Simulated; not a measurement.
# MoAu2: a trial structure relaxed, part 2 of 3

Where does MoAu2 go from the start given, CaC2 type (I4/mmm, No. 139)?

DFT PBE, scalar-relativistic, plane waves, PAW.

## 3. A loose first relaxation

Contents of input.yaml:

```yaml
crystal:
  lattice:
    - [-2.022814418, 2.022814418, 3.317623647]
    - [2.022814418, -2.022814418, 3.317623647]
    - [2.022814418, 2.022814418, -3.317623647]
  atoms:
    - { symbol: Mo, position: [0.0, 0.0, 0.0] }
    - { symbol: Au, position: [0.593, 0.593, 0.0] }
    - { symbol: Au, position: [0.407, 0.407, 0.0] }
basis:
  ecutwfc: 420
kpoints:
  mp_grid: { grid: [6, 6, 6] }
hamiltonian:
  xc: pbe
scf:
  occupations: { method: gaussian, width: 0.1 }
  lower_state_search: "off"
output:
  forces: true
  stress: true
  eigenvalues: true
relax:
  adjacent_minimum: "off"
  f_tol: 0.04
  max_steps: 70
  cell: { stress_tol: 0.4 }
```

Command:

```console
> dft run input.yaml --threads 1 --pin off --max-ram 2560MiB --backend cpu --events-out ev --progress --plain --runs-dir out
```

Log:

```text
Warning: RAYON_NUM_THREADS=1 ignored (pool sized by the plan → 1); use --threads N
Engine: dft, aarch64-unknown-linux-gnu
Pseudopotentials: kind: paw
Pseudopotential: Mo, paw, valence charge 14, recommended cutoff 420 eV (normal), Mo.paw
Pseudopotential: Au, paw, valence charge 19, recommended cutoff 420 eV (normal), Au.paw
Functional definition: PBE
  parameter kappa = 0.804
  parameter beta = 0.06672455060314922
  exchange = pbe_x(kappa = kappa, mu = beta*pi^2/3)
  correlation = pbe_c(beta = beta)
Crystal: 3 atoms, lattice volume = 54.300 Å³
Basis set: ecut = 420 eV, 1055 PW (Γ), exchange–correlation on 60×60×60 points (8 copies of the dense FFT grid, shifted against one another)
Bands: 32, of which v1, the nominal top of the filled ones, is band 26 counted from 1 (25 counted from 0)
Symmetry: 16 space group operations
Space group: I4/mmm (ITA 139), of the structure as read, at distance tolerance 3.8e-5 Å
k-points: 30 of 216
Non-local potential: Mo, projectors of the file, l = 0: 3, l = 1: 2, l = 2: 2, l = 3: 1
Non-local potential: Au, projectors of the file, l = 0: 3, l = 1: 2, l = 2: 2, l = 3: 1
PAW form: soft (Blöchl's): semilocal exchange-correlation on the pseudo side does not see the compensation charge
PAW one-centre angular grid: Mo, 590 points (default); XC on 64 Gauss nodes
PAW one-centre angular grid: Au, 590 points (default); XC on 64 Gauss nodes
Initial density: superposition of atomic densities (neutral atoms: chi_scale 0, normalization atom), corrected by the library's trained network
Initial wavefunctions: pseudopotential atomic-orbital guess
Functional: x = pbe(κ = 0.804, μ = 0.2195149727645171), c = pbe(β = 0.06672455060314922)
SCF iter   1: F=—  HF=-31112.674976 eV  |F-HF|=—  |Δ(HF+E_count)|=         —  Δρ=2.32e-1  dr2=3.65e1  ethr=1.77e-3  ⟨swp⟩=5.8  Hψ=4614  notcnv=0
preconditioner: auto → LDOS  [metal: Δε(μ)=0.038 eV  Ē_g=11.387 eV  σ=0.100 eV  W_gap=0.21  n_scr=14 (ndim 8)  ℏωp=26.7 eV  f_vac=0.034  D(μ)=2.62/eV (n_scr^D=22)  β→1.0]
SCF iter   2: F=—  HF=-31108.140561 eV  |F-HF|=—  |Δ(HF+E_count)|=    4.53e0  Δρ=1.18e-1  dr2=1.12e1  ethr=1.77e-3  ⟨swp⟩=3.7  Hψ=2711  notcnv=0  defer=34
preconditioner: auto → Kerker (q_TF=auto, 2.709 Å⁻¹)  [metal: Δε(μ)=0.105 eV  Ē_g=12.362 eV  σ=0.100 eV  W_gap=0.49  n_scr=14 (ndim 8)  ℏωp=26.7 eV  f_vac=0.005  D(μ)=1.20/eV (n_scr^D=10)  β→0.5]
SCF iter   3: F=—  HF=-31106.625038 eV  |F-HF|=—  |Δ(HF+E_count)|=    1.52e0  Δρ=3.19e-2  dr2=2.42e-1  ethr=1.77e-3  ⟨swp⟩=3.0  Hψ=1990  notcnv=0  defer=31
SCF iter   4: F=—  HF=-31106.601519 eV  |F-HF|=—  |Δ(HF+E_count)|=   2.35e-2  Δρ=1.39e-2  dr2=2.12e-1  ethr=4.65e-4  ⟨swp⟩=2.1  Hψ=1909  notcnv=0  defer=30
SCF iter   5: F=—  HF=-31106.596626 eV  |F-HF|=—  |Δ(HF+E_count)|=   4.89e-3  Δρ=8.30e-3  dr2=6.87e-2  ethr=4.07e-4  ⟨swp⟩=1.9  Hψ=1057  notcnv=0  defer=29
SCF iter   6: F=—  HF=-31106.592614 eV  |F-HF|=—  |Δ(HF+E_count)|=   4.01e-3  Δρ=3.53e-3  dr2=1.15e-2  ethr=1.32e-4  ⟨swp⟩=1.4  Hψ=1051  notcnv=0  defer=24
SCF iter   7: F=—  HF=-31106.591767 eV  |F-HF|=—  |Δ(HF+E_count)|=   8.47e-4  Δρ=1.63e-3  dr2=2.62e-3  ethr=2.20e-5  ⟨swp⟩=1.0  Hψ=953  notcnv=0  defer=24
SCF iter   8: F=—  HF=-31106.591583 eV  |F-HF|=—  |Δ(HF+E_count)|=   1.84e-4  Δρ=1.75e-4  dr2=2.75e-5  ethr=5.03e-6  ⟨swp⟩=1.2  Hψ=940  notcnv=0  defer=24
SCF iter   9: F=—  HF=-31106.591555 eV  |F-HF|=—  |Δ(HF+E_count)|=   2.78e-5  Δρ=1.31e-4  dr2=1.85e-5  ethr=5.29e-8  ⟨swp⟩=2.0  Hψ=1186  notcnv=0  defer=24
SCF iter  10: F=—  HF=-31106.591554 eV  |F-HF|=—  |Δ(HF+E_count)|=   1.05e-6  Δρ=3.61e-5  dr2=1.26e-6  ethr=3.56e-8  ⟨swp⟩=1.0  Hψ=935  notcnv=0  defer=24
SCF iter  11: F=-31106.591554 eV  HF=-31106.591554 eV  |F-HF|=2.88e-8  |Δ(HF+E_count)|=   7.43e-8  Δρ=5.93e-6  dr2=3.25e-8  ethr=1.92e-10  ⟨swp⟩=8.7  Hψ=3723  notcnv=0
SCF 1 converged in 11 iterations: F = -31106.591554 eV  dr2 = 3.25e-8
relax step   1: F+E_penalty+E_count = -31106.59155401 eV  Δ(F+E_penalty+E_count) = +0.000e0 eV  max|allowed force component| = 6.841e2 eV/Å  Δτ_max = 0.0000 Å  P = +831.893 GPa  Ω = 54.300 Å³  (11 SCF iters, dr2 threshold 1.00e-7 eV, accepted)
Crystal: 3 atoms, lattice volume = 55.195 Å³
Basis set: ecut = 420 eV, 1063 PW (Γ), exchange–correlation on 60×60×60 points (8 copies of the dense FFT grid, shifted against one another)
Initial density: handed on by an earlier stage of this run
Initial wavefunctions: those handed on with the density
SCF iter   1: F=—  HF=-31229.583510 eV  |F-HF|=—  |Δ(HF+E_count)|=         —  Δρ=1.36e-1  dr2=1.17e1  ethr=3.10e-3  ⟨swp⟩=5.8  Hψ=4147  notcnv=0
preconditioner: auto → Kerker (q_TF=auto, 2.701 Å⁻¹)  [metal: Δε(μ)=0.015 eV  Ē_g=9.822 eV  σ=0.100 eV  W_gap=0.08  n_scr=14 (ndim 8)  ℏωp=26.4 eV  f_vac=0.000  D(μ)=2.15/eV (n_scr^D=14)]
SCF iter   2: F=—  HF=-31227.997867 eV  |F-HF|=—  |Δ(HF+E_count)|=    1.59e0  Δρ=7.02e-2  dr2=1.13e0  ethr=3.10e-3  ⟨swp⟩=2.9  Hψ=1820  notcnv=0  defer=35
SCF iter   3: F=—  HF=-31227.934837 eV  |F-HF|=—  |Δ(HF+E_count)|=   6.30e-2  Δρ=3.45e-2  dr2=2.92e-1  ethr=2.17e-3  ⟨swp⟩=2.2  Hψ=1350  notcnv=0  defer=30
SCF iter   4: F=—  HF=-31227.918857 eV  |F-HF|=—  |Δ(HF+E_count)|=   1.60e-2  Δρ=8.95e-3  dr2=3.26e-2  ethr=5.62e-4  ⟨swp⟩=2.0  Hψ=1859  notcnv=0  defer=30
SCF iter   5: F=—  HF=-31227.914758 eV  |F-HF|=—  |Δ(HF+E_count)|=   4.10e-3  Δρ=1.41e-3  dr2=1.94e-3  ethr=6.28e-5  ⟨swp⟩=2.8  Hψ=1690  notcnv=0  defer=30
SCF iter   6: F=—  HF=-31227.914489 eV  |F-HF|=—  |Δ(HF+E_count)|=   2.69e-4  Δρ=4.10e-4  dr2=1.46e-4  ethr=3.74e-6  ⟨swp⟩=2.0  Hψ=1271  notcnv=0  defer=30
SCF iter   7: F=—  HF=-31227.914490 eV  |F-HF|=—  |Δ(HF+E_count)|=   8.74e-7  Δρ=9.55e-5  dr2=6.68e-6  ethr=2.81e-7  ⟨swp⟩=1.3  Hψ=963  notcnv=0  defer=30
SCF iter   8: F=-31227.914493 eV  HF=-31227.914493 eV  |F-HF|=4.56e-8  |Δ(HF+E_count)|=   2.62e-6  Δρ=2.11e-5  dr2=2.53e-7  ethr=5.77e-10  ⟨swp⟩=9.1  Hψ=4213  notcnv=0
SCF 2 converged in 8 iterations: F = -31227.914493 eV  dr2 = 2.53e-7
relax step   2: F+E_penalty+E_count = -31227.91449257 eV  Δ(F+E_penalty+E_count) = -1.213e2 eV  max|allowed force component| = 9.956e1 eV/Å  Δτ_max = 0.1908 Å  P = +162.659 GPa  Ω = 55.195 Å³  energy of the carried Pulay correction = -1.799e-2 eV  (8 SCF iters, dr2 threshold 3.00e-7 eV, accepted)
Crystal: 3 atoms, lattice volume = 56.656 Å³
Basis set: ecut = 420 eV, 1111 PW (Γ), exchange–correlation on 60×60×60 points (8 copies of the dense FFT grid, shifted against one another)
iter 1 solved again at ethr=6.66e-4 eV; its pass at ethr=3.10e-3 eV (dr2=3.46e-1 eV) is discarded
SCF iter   1: F=—  HF=-31235.510289 eV  |F-HF|=—  |Δ(HF+E_count)|=         —  Δρ=1.91e-2  dr2=3.46e-1  ethr=6.66e-4  ⟨swp⟩=1.0  Hψ=4488  notcnv=0
preconditioner: auto → Kerker (q_TF=auto, 2.690 Å⁻¹)  [metal: Δε(μ)=0.039 eV  Ē_g=8.413 eV  σ=0.100 eV  W_gap=0.22  n_scr=14 (ndim 8)  ℏωp=26.1 eV  f_vac=0.000  D(μ)=4.17/eV (n_scr^D=60)]
SCF iter   2: F=—  HF=-31235.474709 eV  |F-HF|=—  |Δ(HF+E_count)|=   3.56e-2  Δρ=1.02e-2  dr2=9.74e-2  ethr=6.66e-4  ⟨swp⟩=1.0  Hψ=960  notcnv=0
SCF iter   3: F=—  HF=-31235.460683 eV  |F-HF|=—  |Δ(HF+E_count)|=   1.40e-2  Δρ=1.26e-3  dr2=6.61e-4  ethr=1.87e-4  ⟨swp⟩=2.6  Hψ=1640  notcnv=0
SCF iter   4: F=—  HF=-31235.460529 eV  |F-HF|=—  |Δ(HF+E_count)|=   1.54e-4  Δρ=3.03e-4  dr2=6.67e-5  ethr=1.27e-6  ⟨swp⟩=2.2  Hψ=1849  notcnv=0
SCF iter   5: F=—  HF=-31235.460530 eV  |F-HF|=—  |Δ(HF+E_count)|=   5.00e-7  Δρ=8.06e-5  dr2=4.14e-6  ethr=1.28e-7  ⟨swp⟩=2.2  Hψ=1375  notcnv=0
SCF iter   6: F=—  HF=-31235.460530 eV  |F-HF|=—  |Δ(HF+E_count)|=   1.96e-7  Δρ=1.98e-5  dr2=3.12e-7  ethr=5.77e-10  ⟨swp⟩=7.6  Hψ=4090  notcnv=0
SCF iter   7: F=-31235.460530 eV  HF=-31235.460530 eV  |F-HF|=2.26e-9  |Δ(HF+E_count)|=   5.37e-8  Δρ=6.44e-6  dr2=3.15e-8  ethr=5.77e-10  ⟨swp⟩=4.0  Hψ=2957  notcnv=0
SCF 3 converged in 7 iterations: F = -31235.460530 eV  dr2 = 3.15e-8
relax step   3: F+E_penalty+E_count = -31235.46053016 eV  Δ(F+E_penalty+E_count) = -7.546e0 eV  max|allowed force component| = 6.967e1 eV/Å  Δτ_max = 0.0145 Å  P = +112.669 GPa  Ω = 56.656 Å³  energy of the carried Pulay correction = -4.671e-2 eV  (7 SCF iters, dr2 threshold 3.00e-7 eV, accepted)
[... from here on, the SCF cycles and remarks between the steps are left out ...]
relax step   4: F+E_penalty+E_count = -31245.29282943 eV  Δ(F+E_penalty+E_count) = -9.832e0 eV  max|allowed force component| = 3.156e1 eV/Å  Δτ_max = 0.0557 Å  P = +49.945 GPa  Ω = 58.147 Å³  energy of the carried Pulay correction = -7.529e-2 eV  (7 SCF iters, dr2 threshold 3.00e-7 eV, accepted)
relax step   5: F+E_penalty+E_count = -31250.02599456 eV  Δ(F+E_penalty+E_count) = -4.733e0 eV  max|allowed force component| = 1.430e1 eV/Å  Δτ_max = 0.0508 Å  P = +22.986 GPa  Ω = 55.752 Å³  energy of the carried Pulay correction = -2.904e-2 eV  (7 SCF iters, dr2 threshold 3.00e-7 eV, accepted)
relax step   6: F+E_penalty+E_count = -31252.21485556 eV  Δ(F+E_penalty+E_count) = -2.189e0 eV  max|allowed force component| = 6.631e0 eV/Å  Δτ_max = 0.0485 Å  P = +14.418 GPa  Ω = 52.140 Å³  energy of the carried Pulay correction = +4.465e-2 eV  (6 SCF iters, dr2 threshold 3.00e-7 eV, accepted)
relax step   7: F+E_penalty+E_count = -31252.94128582 eV  Δ(F+E_penalty+E_count) = -7.264e-1 eV  max|allowed force component| = 3.411e0 eV/Å  Δτ_max = 0.0399 Å  P = +14.354 GPa  Ω = 49.747 Å³  energy of the carried Pulay correction = +9.629e-2 eV  (6 SCF iters, dr2 threshold 3.00e-7 eV, accepted)
relax step   8: F+E_penalty+E_count = -31253.22402351 eV  Δ(F+E_penalty+E_count) = -2.827e-1 eV  max|allowed force component| = 1.574e0 eV/Å  Δτ_max = 0.0410 Å  P = +8.763 GPa  Ω = 50.304 Å³  energy of the carried Pulay correction = +8.405e-2 eV  (6 SCF iters, dr2 threshold 3.00e-7 eV, accepted)
relax step   9: F+E_penalty+E_count = -31253.28482465 eV  Δ(F+E_penalty+E_count) = -6.080e-2 eV  max|allowed force component| = 1.360e-1 eV/Å  Δτ_max = 0.0385 Å  P = -3.548 GPa  Ω = 52.593 Å³  energy of the carried Pulay correction = +3.515e-2 eV  (6 SCF iters, dr2 threshold 3.00e-7 eV, accepted)
relax step  10: F+E_penalty+E_count = -31253.32402631 eV  Δ(F+E_penalty+E_count) = -3.920e-2 eV  max|allowed force component| = 8.695e-2 eV/Å  Δτ_max = 0.0104 Å  P = +0.573 GPa  Ω = 51.879 Å³  energy of the carried Pulay correction = +5.017e-2 eV  (6 SCF iters, dr2 threshold 3.00e-7 eV, accepted)
relax step  11: F+E_penalty+E_count = -31253.32152833 eV  Δ(F+E_penalty+E_count) = +2.498e-3 eV  max|allowed force component| = 3.116e-3 eV/Å  Δτ_max = 0.0032 Å  P = -0.009 GPa  Ω = 52.027 Å³  energy of the carried Pulay correction = +4.704e-2 eV  (6 SCF iters, dr2 threshold 3.00e-7 eV, accepted)
relax step  12: F+E_penalty+E_count = -31253.39271371 eV  Δ(F+E_penalty+E_count) = -7.119e-2 eV  max|allowed force component| = 3.021e-2 eV/Å  Δτ_max = 0.0000 Å  P = -1.145 GPa  Ω = 52.027 Å³  stress off target by 3.19e0 GPa  SCF on the basis re-selected at this cell (its energy is not comparable with the rows above)  (6 SCF iters)
relax step  13: F+E_penalty+E_count = -31253.41832829 eV  Δ(F+E_penalty+E_count) = -2.561e-2 eV  max|allowed force component| = 2.662e-2 eV/Å  Δτ_max = 0.0017 Å  P = +0.771 GPa  Ω = 51.275 Å³  energy of the carried Pulay correction = +1.936e-4 eV  (6 SCF iters, dr2 threshold 3.00e-7 eV, accepted)
relax step  14: F+E_penalty+E_count = -31253.42083676 eV  Δ(F+E_penalty+E_count) = -2.508e-3 eV  max|allowed force component| = 1.255e-2 eV/Å  Δτ_max = 0.0019 Å  P = +0.391 GPa  Ω = 51.334 Å³  energy of the carried Pulay correction = +1.607e-4 eV  (6 SCF iters, dr2 threshold 3.00e-7 eV, accepted)
relax step  15: F+E_penalty+E_count = -31253.42139029 eV  Δ(F+E_penalty+E_count) = -5.535e-4 eV  max|allowed force component| = 1.234e-2 eV/Å  Δτ_max = 0.0001 Å  P = +0.045 GPa  Ω = 51.403 Å³  energy of the carried Pulay correction = +1.300e-4 eV  (6 SCF iters, dr2 threshold 3.00e-7 eV, accepted)
iter 1 solved again at ethr=1.50e-8 eV; its pass at ethr=3.10e-3 eV (dr2=7.80e-6 eV) is discarded
SCF iter   1: F=—  HF=-31253.421206 eV  |F-HF|=—  |Δ(HF+E_count)|=         —  Δρ=2.19e-4  dr2=9.16e-7  ethr=1.50e-8  ⟨swp⟩=3.6  Hψ=6026  notcnv=0
preconditioner: auto → Kerker (q_TF=auto, 2.734 Å⁻¹)  [metal: Δε(μ)=0.032 eV  Ē_g=7.885 eV  σ=0.100 eV  W_gap=0.18  n_scr=14 (ndim 8)  ℏωp=27.4 eV  f_vac=0.000  D(μ)=4.37/eV (n_scr^D=52)]
SCF iter   2: F=—  HF=-31253.421235 eV  |F-HF|=—  |Δ(HF+E_count)|=   2.93e-5  Δρ=1.11e-4  dr2=2.34e-7  ethr=1.76e-9  ⟨swp⟩=1.0  Hψ=960  notcnv=0
iter 3 did not close the SCF: its close was put off for the readings that it lacked (scf_convergence_deferred on its scf_iter line)
SCF iter   3: F=-31253.421249 eV  HF=-31253.421249 eV  |F-HF|=3.79e-9  |Δ(HF+E_count)|=   1.35e-5  Δρ=2.78e-6  dr2=9.66e-10  ethr=4.49e-10  ⟨swp⟩=2.6  Hψ=1688  notcnv=0
iter 4 did not close the SCF: its close was put off for the readings that it lacked (scf_convergence_deferred on its scf_iter line)
SCF iter   4: F=-31253.421249 eV  HF=-31253.421249 eV  |F-HF|=2.18e-11  |Δ(HF+E_count)|=   4.06e-9  Δρ=4.83e-7  dr2=7.46e-11  ethr=1.86e-12  ⟨swp⟩=2.2  Hψ=1505  notcnv=0
iter 5 did not close the SCF: its close was put off for the readings that it lacked (scf_convergence_deferred on its scf_iter line)
SCF iter   5: F=-31253.421249 eV  HF=-31253.421249 eV  |F-HF|=3.64e-12  |Δ(HF+E_count)|=  1.09e-11  Δρ=7.31e-8  dr2=4.47e-12  ethr=1.00e-12  ⟨swp⟩=1.0  Hψ=960  notcnv=0
iter 6 did not close the SCF: its close was put off for the readings that it lacked (scf_convergence_deferred on its scf_iter line)
SCF iter   6: F=-31253.421249 eV  HF=-31253.421249 eV  |F-HF|=1.46e-11  |Δ(HF+E_count)|=  3.64e-12  Δρ=2.45e-8  dr2=4.95e-13  ethr=1.00e-12  ⟨swp⟩=1.0  Hψ=960  notcnv=0
SCF iter   7: F=-31253.421249 eV  HF=-31253.421249 eV  |F-HF|=3.64e-12  |Δ(HF+E_count)|=  7.28e-12  Δρ=5.28e-9  dr2=1.31e-14  ethr=1.00e-12  ⟨swp⟩=1.0  Hψ=2040  notcnv=0
SCF 16 converged in 7 iterations: F = -31253.421249 eV  dr2 = 1.31e-14
relax step  16: F+E_penalty+E_count = -31253.42124877 eV  Δ(F+E_penalty+E_count) = +1.415e-4 eV  max|allowed force component| = 1.228e-2 eV/Å  Δτ_max = 0.0000 Å  P = +0.047 GPa  Ω = 51.403 Å³  stress off target by 1.66e-1 GPa  SCF on the basis re-selected at this cell (its energy is not comparable with the rows above)  (7 SCF iters)
basis re-selected at this cell: Δ(F+E_penalty+E_count) = +1.415e-4 eV, ΔP = +0.002 GPa vs the last step (what re-selecting the basis moved, of the pressure what is left beyond the Pulay correction that the steps carried, after the strain that the cell walked since its last selection, with what the two solves' SCF thresholds leave and, on support functions, any second-order correction that the steps lacked; it is no measure of the basis error at this ecutwfc). This SCF's stress stands 1.66e-1 GPa from its target on what of the cell is left free (relax.cell.stress_tol is 4.00e-1 GPa) and its largest allowed force component is 1.23e-2 eV/Å (relax.f_tol is 4.00e-2 eV/Å): within both
SCF converged after 7 iterations
Free energy (F): -31253.421249 eV
Harris-Foulkes:  -31253.421249 eV  (|F-HF|=3.64e-12)
Internal energy: -31253.399413 eV  (E = F + TS)
E sigma→0 (E₀):  -31253.410331 eV
Entropy (-TS):   -0.021836 eV (-7.279 meV/atom)
Fermi energy:    20.473496 eV
--- Per-component energies (eV) ---
  E_band       = -517.104240
  E_kinetic    = 1646.753109
  E_local      = -4406.735090  (includes V_loc(G=0)·N_el)
  E_nonlocal   = 287.220679
  E_hartree    = 1799.113913
  E_xc         = -639.470468
  E_vxc        = -779.494171  (∫ρ·V_xc dr)
  E_paw        = -22611.893568  (= ΣΔE_a)
  E_vpaw       = -863.079513  (= ΣTr[D̂ρ^β])
  E_aug_tail   = 0.002923  (compensation charges beyond the density's cutoff)
  E_ewald      = -7328.390910
  E_smearing   = -0.021836  (= −TS)
  E_closure    = 0.000000  (closes the sum)
  Σ components = -31253.421249   (vs F -31253.421249, Δ=0.00e0)
--- Forces (eV/Å), atoms counted from 1 ---
  atom   1  Mo    -0.00000000     0.00000000    -0.00000000
  atom   2  Au     0.00000000     0.00000000     0.01227959
  atom   3  Au     0.00000000     0.00000000    -0.01227959
  max |Σ_I F_I| component: 1.73e-18 eV/Å
--- Stress (GPa, compression-positive) ---
       -0.012427       0.000000       0.000000
        0.000000      -0.012427       0.000000
        0.000000      -0.000000       0.165525
  P = ⅓ Tr σ = 0.0469 GPa (0.469 kbar)
--- Band table (eV; the first three rows and the last of 30) ---
  k-point 0: bands = ["-85.9255", "-85.9129", "-40.9589", "-37.4790", "-37.3573", "-37.3284", "-37.3284", "-37.2488", "-37.2488", "-15.0811", "-14.9524", "-14.9524", "10.8953", "14.0572", "14.6037", "14.6587", "14.9182", "15.1565", "15.5667", "15.5667", "15.7060", "15.7060", "17.0418", "17.8852", "19.5790", "19.5790", "19.8299", "21.2837", "22.9169", "25.9555", "30.5279", "30.5342"]
  k-point 1: bands = ["-85.9242", "-85.9141", "-40.9567", "-37.4766", "-37.3746", "-37.3337", "-37.2950", "-37.2709", "-37.2485", "-15.0765", "-14.9749", "-14.9729", "11.7059", "14.2731", "14.2863", "14.5495", "14.8960", "15.0014", "15.3277", "15.4514", "15.5976", "16.2805", "16.9398", "18.2502", "19.4162", "19.9146", "19.9229", "21.2508", "24.7480", "25.9354", "26.3979", "27.9095"]
  k-point 2: bands = ["-85.9216", "-85.9164", "-40.9514", "-37.4647", "-37.3815", "-37.3444", "-37.3232", "-37.2560", "-37.2478", "-15.0700", "-15.0146", "-15.0134", "12.8748", "13.9007", "14.2100", "14.7205", "14.9160", "15.2239", "15.4191", "15.9020", "16.3293", "16.6418", "17.2041", "18.2498", "18.6705", "20.2820", "20.5016", "20.7216", "22.9235", "26.3032", "26.6649", "26.8711"]
  k-point 29: bands = ["-85.9228", "-85.9156", "-40.9611", "-37.4256", "-37.4076", "-37.3349", "-37.3349", "-37.2422", "-37.2422", "-15.0883", "-14.9512", "-14.9512", "12.7374", "13.2298", "13.4165", "14.0376", "14.8831", "14.8831", "15.0622", "16.1649", "16.1649", "16.2292", "16.3727", "17.4678", "19.4946", "20.9972", "20.9972", "21.2236", "21.5587", "25.0607", "25.0607", "30.7811"]
--- Relaxed structure (14 steps of the walk, 14 accepted, 2 SCFs on fresh bases) ---
  F+E_penalty+E_count = -31253.42124877 eV   max|allowed force component| = 1.228e-2 eV/Å   (the final SCF, on the basis selected at the relaxed cell)
  cell:  # Å, volume = 51.4034 Å³
    - [-1.7355939411001113, 1.7355939411001113, 4.266141737333676]
    - [1.7355939411001113, -1.7355939411001113, 4.266141737333676]
    - [1.7355939411001113, 1.7355939411001113, -4.266141737333676]
  atoms:
    - { symbol: Mo, position: [-1.9744217013151927e-19, -1.9744217013151968e-19, -4.297824278214295e-34] }
    - { symbol: Au, position: [0.6658595746246366, 0.6658595746246366, 3.3017740787632523e-34] }
    - { symbol: Au, position: [0.33414042537536337, 0.33414042537536337, 2.644243787748011e-34] }
```

Run time: 46 s. Hardware: 1 thread of Arm Neoverse V2, shared host; peak memory 0.37 GiB.

Relaxation path:

```csv
step,energy from step 1 (eV/cell),largest force component (eV/Å),pressure (GPa),volume (Å³)
1,0.0000,684.1140,831.89,54.30
2,-121.3229,99.5590,162.66,55.20
3,-128.8690,69.6695,112.67,56.66
4,-138.7013,31.5604,49.95,58.15
5,-143.4344,14.3039,22.99,55.75
6,-145.6233,6.6311,14.42,52.14
7,-146.3497,3.4115,14.35,49.75
8,-146.6325,1.5740,8.76,50.30
9,-146.6933,0.1360,-3.55,52.59
10,-146.7325,0.0869,0.57,51.88
11,-146.7300,0.0031,-0.01,52.03
12,-146.8012,0.0302,-1.15,52.03
13,-146.8268,0.0266,0.77,51.27
14,-146.8293,0.0126,0.39,51.33
15,-146.8298,0.0123,0.04,51.40
16,-146.8297,0.0123,0.05,51.40
```

Step 1 is the start. Steps 12, 16 each repeat the geometry before them on a plane-wave basis chosen anew, so the energy can jump there without any move. The walk judges its steps with a correction for the finite basis (Pulay term) that this column leaves out, so accepted steps can climb here and lower ones be refused.

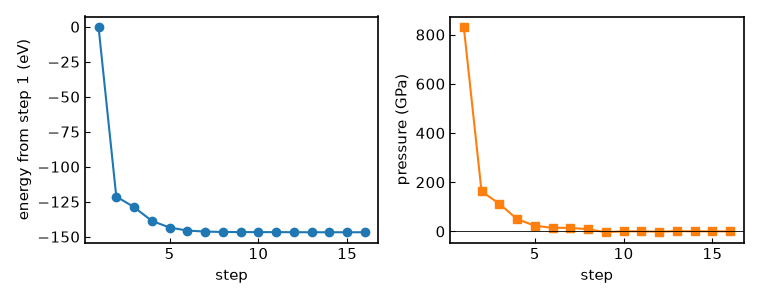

Energy and pressure along the relaxation.

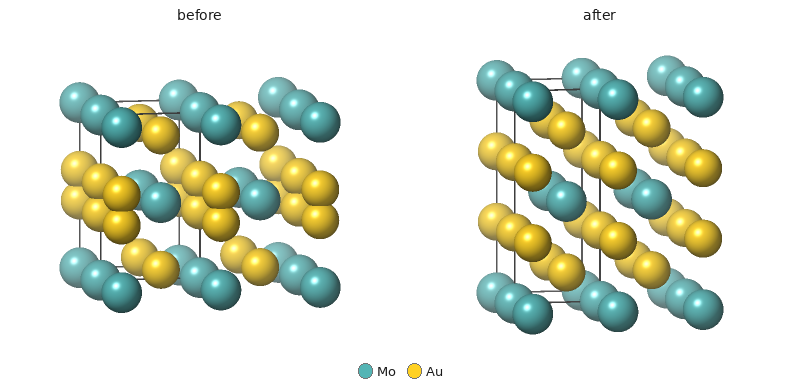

Before and after, at one scale.

Lengths and angles in the start's conventional setting:

|  | before | after | change |
| --- | --- | --- | --- |
| a (Å) | 4.046 | 3.471 | -14.2 % |
| b (Å) | 4.046 | 3.471 | -14.2 % |
| c (Å) | 6.635 | 8.532 | +28.6 % |
| volume (Å³/atom) | 18.10 | 17.13 | -5.3 % |
| shortest distance (Å) | 1.234 | 2.830 | +129.3 % |
| space group (0.01 Å) | I4/mmm | I4/mmm | same |

The run keeps the 16 symmetry operations of the start, so it could not have lowered the symmetry.

[end of part 2 of 3]
